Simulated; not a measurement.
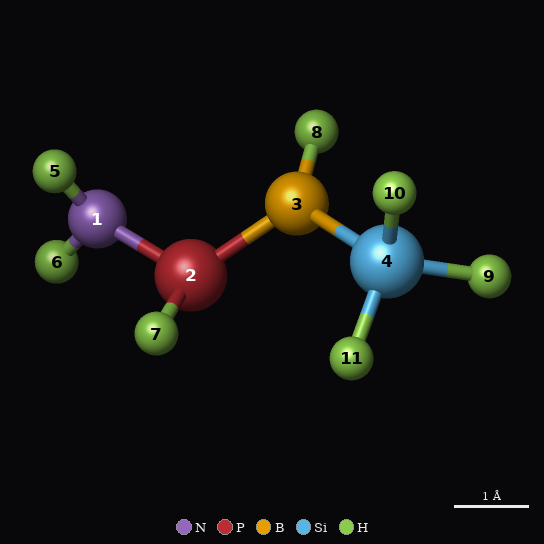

Numbered structure. The computed structure is the end point of a PBE-D4/def2-SVP optimisation. No frequency run is at hand to confirm it as a minimum.

List the bonds and their lengths.

| bond | length (Å) | order |
| --- | --- | --- |
| N1–P2 | 1.703 | single |
| N1–H5 | 1.024 | single |
| N1–H6 | 1.023 | single |
| P2–B3 | 1.808 | single |
| P2–H7 | 1.437 | single |
| B3–Si4 | 2.010 | single |
| B3–H8 | 1.214 | single |
| Si4–H9 | 1.509 | single |
| Si4–H10 | 1.512 | single |
| Si4–H11 | 1.510 | single |

The run behind this (11 atoms in its input) needed 29 s of wall time on 2 threads of Arm Neoverse V1. The host was shared with other jobs. The program was a development build.
